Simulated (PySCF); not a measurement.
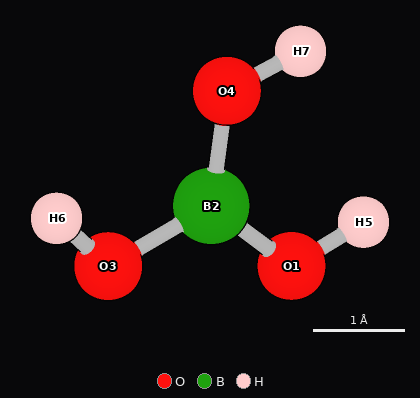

Fig. 1: The starting structure (ball-and-stick view, seen at a tilt; atoms are numbered from 1 in the order of the input). Bond lengths as drawn: B–O 1.36 to 1.38 Å and H–O 0.96 Å.

# Geometry relaxation of BH3O3 (part 1 of 2)

BH3O3, SMILES OB(O)O, computed with BP86/def2-SVP, RKS (PySCF 2.14.0).

The geometry comes from this level: PBE0-D4/def2-TZVP symmetrised. Figures and captions count atoms from 1; the log counts them from 0 in places.

## Input file (calc.py)
```python
# OB(O)O
from pyscf import gto, dft, symm
from pyscf.hessian import thermo
from pyscf.geomopt.geometric_solver import kernel as optimise

molecule = gto.Mole()
molecule.atom = '''
O     -2.089797     1.540726     0.183972
B     -0.015823     0.011182     0.007850
O      0.954363    -0.862817     2.221475
O      1.142390    -0.696521    -2.210878
H     -2.746855     2.137879    -1.390925
H      2.401137    -1.918985     1.946331
H      0.405019    -0.043432    -3.728139
'''
molecule.charge = 0
molecule.basis = 'def2-svp'
molecule.unit = 'bohr'
molecule.max_memory = 1860
molecule.verbose = 3
molecule.spin = 0
molecule.build()

myscf = dft.RKS(molecule)
myscf.xc = 'bp86'
myscf.conv_tol = 1e-10
myscf.grids.level = 4
converged, mol_eq = optimise(myscf, maxsteps=80)
print('converged:', converged)
print(mol_eq.tostring())

myscf.reset(mol_eq)
molecule = mol_eq
myscf.kernel()
energy = myscf.e_tot
print('E = %.10f Eh' % energy)
hess = myscf.Hessian().kernel()
modes = thermo.harmonic_analysis(molecule, hess)
thermo.dump_normal_mode(molecule, modes)
symm.geom.TOLERANCE = 1e-3  # for the symmetry number
th = thermo.thermo(myscf, modes['freq_au'], 298.15, 101325)
thermo.dump_thermo(molecule, th)
```

Launch command:
```bash
OMP_NUM_THREADS=1 python calc.py
```

## The program's output
```
#|     Arguments passed to driver run_optimizer():      |#
customengine              <pyscf.geomopt.geometric_solver.PySCFEngine object>
maxiter                   80
----------------------------------------------------------
Custom engine selected.
Bonds will be generated from interatomic distances less than 1.20 times sum of covalent radii
21 internal coordinates being used (instead of 21 Cartesians)
Internal coordinate system (atoms numbered from 1):
Distance 1-2
Distance 1-5
Distance 2-3
Distance 2-4
Distance 3-6
Distance 4-7
Angle 2-1-5
Angle 1-2-4
Angle 3-2-4
Angle 2-3-6
Angle 2-4-7
Out-of-Plane 2-1-3-4
Dihedral 5-1-2-3
Dihedral 5-1-2-4
Dihedral 1-2-3-6
Dihedral 4-2-3-6
Dihedral 1-2-4-7
Dihedral 3-2-4-7
Translation-X 1-7
Translation-Y 1-7
Translation-Z 1-7
Rotation-A 1-7
Rotation-B 1-7
Rotation-C 1-7
<class 'geometric.internal.Distance'> : 6
<class 'geometric.internal.Angle'> : 5
<class 'geometric.internal.OutOfPlane'> : 1
<class 'geometric.internal.Dihedral'> : 6
<class 'geometric.internal.TranslationX'> : 1
<class 'geometric.internal.TranslationY'> : 1
<class 'geometric.internal.TranslationZ'> : 1
<class 'geometric.internal.RotationA'> : 1
<class 'geometric.internal.RotationB'> : 1
<class 'geometric.internal.RotationC'> : 1
> ===== Optimization Info: ====
> Job type: Energy minimization
> Maximum number of optimization cycles: 80
> Initial / maximum trust radius (Angstrom): 0.100 / 0.300
> Convergence Criteria:
> Will converge when all 5 criteria are reached:
>  |Delta-E| < 1.00e-06
>  RMS-Grad  < 3.00e-04
>  Max-Grad  < 4.50e-04
>  RMS-Disp  < 1.20e-03
>  Max-Disp  < 1.80e-03
> === End Optimization Info ===

Geometry optimization cycle 1
Cartesian coordinates (Angstrom)
 Atom        New coordinates             dX        dY        dZ
   O  -1.105873   0.815317   0.097354    0.000000  0.000000  0.000000
   B  -0.008373   0.005917   0.004154    0.000000  0.000000  0.000000
   O   0.505027  -0.456583   1.175554    0.000000  0.000000  0.000000
   O   0.604527  -0.368583  -1.169946   -0.000000  0.000000  0.000000
   H  -1.453573   1.131317  -0.736046    0.000000  0.000000  0.000000
   H   1.270627  -1.015483   1.029954    0.000000  0.000000  0.000000
   H   0.214327  -0.022983  -1.972846   -0.000000  0.000000  0.000000
converged SCF energy = -252.289320647412
--------------- RKS_Scanner gradients ---------------
         x                y                z
0 O     0.0035488685    -0.0016995874    -0.0135271247
1 B    -0.0002371189    -0.0000013216     0.0024963952
2 O     0.0074792224    -0.0047175992    -0.0120322796
3 O    -0.0106210819     0.0081363236    -0.0036758236
4 H     0.0047383941    -0.0043687549     0.0122751882
5 H    -0.0109940159     0.0079903400     0.0026335542
6 H     0.0061013060    -0.0053524700     0.0118232324
----------------------------------------------
cycle 1: E = -252.289320647  dE = -252.289  norm(grad) = 0.0347818
Step    0 : Gradient = 1.315e-02/1.493e-02 (rms/max) Energy = -252.2893206474
Hessian Eigenvalues: 2.30000e-02 2.30000e-02 2.30000e-02 ... 5.56856e-01 5.60673e-01 5.61857e-01

Geometry optimization cycle 2
Cartesian coordinates (Angstrom)
 Atom        New coordinates             dX        dY        dZ
   O  -1.113871   0.820821   0.102384   -0.007998  0.005504  0.005030
   B  -0.007835   0.005448   0.006222    0.000539 -0.000469  0.002068
   O   0.505904  -0.458335   1.189183    0.000877 -0.001752  0.013629
   O   0.610771  -0.372526  -1.175909    0.006245 -0.003943 -0.005963
   H  -1.464120   1.139718  -0.743827   -0.010547  0.008402 -0.007781
   H   1.281807  -1.024530   1.039156    0.011180 -0.009047  0.009202
   H   0.212879  -0.020709  -1.988523   -0.001448  0.002274 -0.015677
converged SCF energy = -252.290212931841
--------------- RKS_Scanner gradients ---------------
         x                y                z
0 O     0.0011714638    -0.0007426752    -0.0018240729
1 B     0.0001006045    -0.0001791761     0.0016675302
2 O     0.0005676037    -0.0002874776    -0.0019095139
3 O    -0.0017644751     0.0013096667    -0.0002012605
4 H    -0.0003610880     0.0001926197     0.0010897135
5 H    -0.0006039958     0.0003804677     0.0010155604
6 H     0.0009073610    -0.0006871824     0.0001559429
----------------------------------------------
cycle 2: E = -252.290212932  dE = -0.000892284  norm(grad) = 0.00460542
Step    1 : Displace = 1.304e-02/1.725e-02 (rms/max) Trust = 1.000e-01 (=) Grad = 1.741e-03/2.292e-03 (rms/max) E (change) = -252.2902129318 (-8.923e-04) Quality = 1.066
Hessian Eigenvalues: 2.29999e-02 2.30000e-02 2.30000e-02 ... 5.53232e-01 5.60244e-01 5.61447e-01

Geometry optimization cycle 3
Cartesian coordinates (Angstrom)
 Atom        New coordinates             dX        dY        dZ
   O  -1.116434   0.822591   0.102460   -0.002563  0.001771  0.000076
   B  -0.009108   0.006162   0.008676   -0.001273  0.000713  0.002454
   O   0.505584  -0.458475   1.192329   -0.000320 -0.000140  0.003147
   O   0.612333  -0.373666  -1.172487    0.001562 -0.001140  0.003423
   H  -1.457977   1.135712  -0.750830    0.006143 -0.004006 -0.007002
   H   1.281487  -1.023765   1.030652   -0.000319  0.000765 -0.008504
   H   0.208207  -0.017535  -1.981609   -0.004672  0.003175  0.006914
converged SCF energy = -252.290254685386
--------------- RKS_Scanner gradients ---------------
         x                y                z
0 O     0.0002834119    -0.0001853745    -0.0002720613
1 B     0.0000352472    -0.0000598057     0.0004347524
2 O     0.0000219224     0.0000259615    -0.0005294389
3 O    -0.0002865876     0.0001812007     0.0003197492
4 H    -0.0002374978     0.0001750512     0.0000213784
5 H     0.0001159748    -0.0001019108     0.0002629392
6 H     0.0000848223    -0.0000494707    -0.0002428420
----------------------------------------------
cycle 3: E = -252.290254685  dE = -4.17535e-05  norm(grad) = 0.00106315
Step    2 : Displace = 6.522e-03/1.010e-02 (rms/max) Trust = 1.414e-01 (+) Grad = 4.018e-04/5.305e-04 (rms/max) E (change) = -252.2902546854 (-4.175e-05) Quality = 1.230
Hessian Eigenvalues: 2.29989e-02 2.30000e-02 2.30000e-02 ... 5.57558e-01 5.61309e-01 5.72098e-01

Geometry optimization cycle 4
Cartesian coordinates (Angstrom)
 Atom        New coordinates             dX        dY        dZ
   O  -1.116892   0.822755   0.103027   -0.000458  0.000164  0.000566
   B  -0.009288   0.006333   0.008818   -0.000180  0.000171  0.000142
   O   0.504245  -0.457752   1.193611   -0.001338  0.000723  0.001282
   O   0.613030  -0.373887  -1.172253    0.000697 -0.000220  0.000234
   H  -1.455434   1.133964  -0.752202    0.002543 -0.001748 -0.001373
   H   1.279881  -1.022546   1.028509   -0.001607  0.001219 -0.002144
   H   0.206822  -0.016411  -1.979761   -0.001385  0.001123  0.001848
converged SCF energy = -252.290257494519
--------------- RKS_Scanner gradients ---------------
         x                y                z
0 O     0.0000406434    -0.0000426211     0.0002291087
1 B     0.0000822267    -0.0000418684    -0.0001530454
2 O    -0.0001706759     0.0001229411     0.0000675446
3 O     0.0000836901    -0.0000716627    -0.0000217560
4 H     0.0000103997    -0.0000065940    -0.0000247399
5 H     0.0000083887    -0.0000012908    -0.0000389884
6 H    -0.0000369345     0.0000266815    -0.0000635213
----------------------------------------------
cycle 4: E = -252.290257495  dE = -2.80913e-06  norm(grad) = 0.000397219
Step    3 : Displace = 2.077e-03/3.459e-03 (rms/max) Trust = 2.000e-01 (+) Grad = 1.501e-04/2.366e-04 (rms/max) E (change) = -252.2902574945 (-2.809e-06) Quality = 0.836
Hessian Eigenvalues: 2.29909e-02 2.30000e-02 2.30001e-02 ... 5.58113e-01 5.61094e-01 5.68891e-01

Geometry optimization cycle 5
Cartesian coordinates (Angstrom)
 Atom        New coordinates             dX        dY        dZ
   O  -1.117799   0.823394   0.101894   -0.000907  0.000639 -0.001133
   B  -0.010057   0.006782   0.010027   -0.000769  0.000449  0.001209
   O   0.504657  -0.458224   1.194077    0.000412 -0.000472  0.000466
   O   0.612554  -0.373414  -1.170863   -0.000476  0.000473  0.001391
   H  -1.454760   1.133668  -0.754269    0.000674 -0.000296 -0.002067
   H   1.280156  -1.022747   1.027486    0.000276 -0.000201 -0.001023
   H   0.206208  -0.015857  -1.978173   -0.000615  0.000554  0.001588
converged SCF energy = -252.290257536789
--------------- RKS_Scanner gradients ---------------
         x                y                z
0 O    -0.0000754518     0.0000682388    -0.0000957737
1 B    -0.0000584881     0.0000423227     0.0000252541
2 O     0.0001391922    -0.0001019331     0.0000235766
3 O     0.0000168592    -0.0000242824     0.0000558013
4 H     0.0000111155    -0.0000068860    -0.0000221695
5 H     0.0000143929    -0.0000070979    -0.0000187267
6 H    -0.0000305315     0.0000152492     0.0000269478
----------------------------------------------
cycle 5: E = -252.290257537  dE = -4.22697e-08  norm(grad) = 0.000250683
Step    4 : Displace = 1.507e-03/2.029e-03 (rms/max) Trust = 2.828e-01 (+) Grad = 9.475e-05/1.741e-04 (rms/max) E (change) = -252.2902575368 (-4.227e-08) Quality = 0.059
Hessian Eigenvalues: 2.29823e-02 2.29999e-02 2.30000e-02 ... 5.60571e-01 5.62486e-01 6.70331e-01

Geometry optimization cycle 6
Cartesian coordinates (Angstrom)
 Atom        New coordinates             dX        dY        dZ
   O  -1.117585   0.823183   0.102230    0.000214 -0.000212  0.000336
   B  -0.009903   0.006699   0.009510    0.000154 -0.000084 -0.000517
   O   0.504135  -0.457866   1.193930   -0.000522  0.000358 -0.000147
   O   0.612717  -0.373437  -1.171390    0.000162 -0.000023 -0.000527
   H  -1.455297   1.134022  -0.753414   -0.000537  0.000354  0.000855
   H   1.279743  -1.022527   1.028404   -0.000413  0.000220  0.000918
   H   0.206710  -0.016100  -1.978963    0.000502 -0.000243 -0.000790
converged SCF energy = -252.290257885522
--------------- RKS_Scanner gradients ---------------
         x                y                z
0 O    -0.0000002433     0.0000059414     0.0000006763
1 B    -0.0000021076     0.0000015700    -0.0000039440
2 O     0.0000138926    -0.0000070641     0.0000038174
3 O     0.0000047024    -0.0000111582     0.0000017828
4 H     0.0000039785    -0.0000030509     0.0000002679
5 H     0.0000055592    -0.0000013406    -0.0000075443
6 H    -0.0000083884     0.0000006709    -0.0000002662
----------------------------------------------
cycle 6: E = -252.290257886  dE = -3.48733e-07  norm(grad) = 2.55199e-05
```

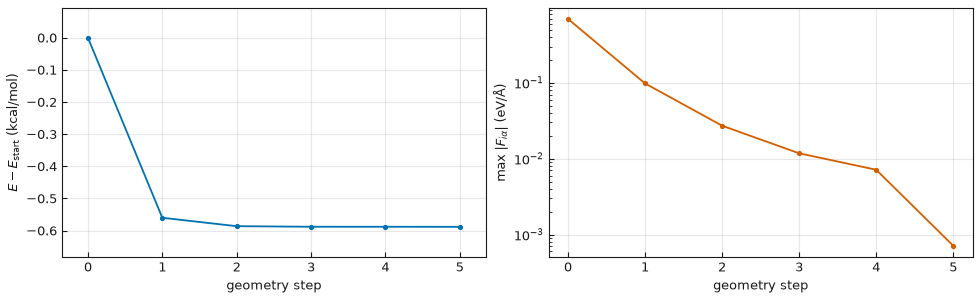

Fig. 2: Progress of the relaxation, step by step (steps are counted from 0).

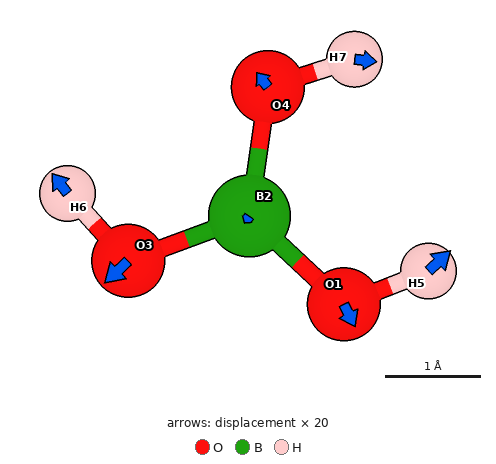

Fig. 3: The starting structure with the displacements as blue arrows, magnified 20 times (ball-and-stick view, seen on its broad side). The two geometries are laid on each other by the best rigid fit. Over 5 geometry steps the energy falls by 0.59 kcal/mol. Largest force component: 0.7 eV/Å at the start, 0.00071 eV/Å at the end. O3 moves most after the best rigid fit: 0.018 Å. By element the largest moves are O 0.018 Å, H 0.016 Å, B 0.005 Å. Among the contacts that change: O1–H5 0.957 → 0.971 Å, O1–B2 1.367 → 1.379 Å, B2–O3 1.360 → 1.372 Å, B2–O4 1.376 → 1.388 Å. (Atoms are counted from 1 in the order of the input.)

```
Step    5 : Displace = 7.801e-04/1.110e-03 (rms/max) Trust = 7.533e-04 (-) Grad = 9.646e-06/1.605e-05 (rms/max) E (change) = -252.2902578855 (-3.487e-07) Quality = 1.098
Hessian Eigenvalues: 2.29823e-02 2.29999e-02 2.30000e-02 ... 5.60571e-01 5.62486e-01 6.70331e-01
Converged! =D

converged: True
O          -1.11758495        0.82318251        0.10223036
B          -0.00990280        0.00669867        0.00951013
O           0.50413526       -0.45786582        1.19393046
O           0.61271651       -0.37343657       -1.17138967
H          -1.45529680        1.13402182       -0.75341423
H           1.27974338       -1.02252692        1.02840430
H           0.20670965       -0.01610044       -1.97896333
converged SCF energy = -252.290257885522
E = -252.2902578855 Eh
Mode                                 0                   1                   2
Irrep
Freq [cm^-1]                      260.7518            433.2045            442.5291
Reduced mass [au]                   1.0844              3.4819              4.3345
Force const [Dyne/A]                0.0434              0.3850              0.5001
Char temp [K]                     375.1637            623.2848            636.7009
```

The PySCF run behind this (7 atoms in its input) took 4.1 min (wall time) on one thread of Arm Neoverse N1. The host was shared, so the time is rough.
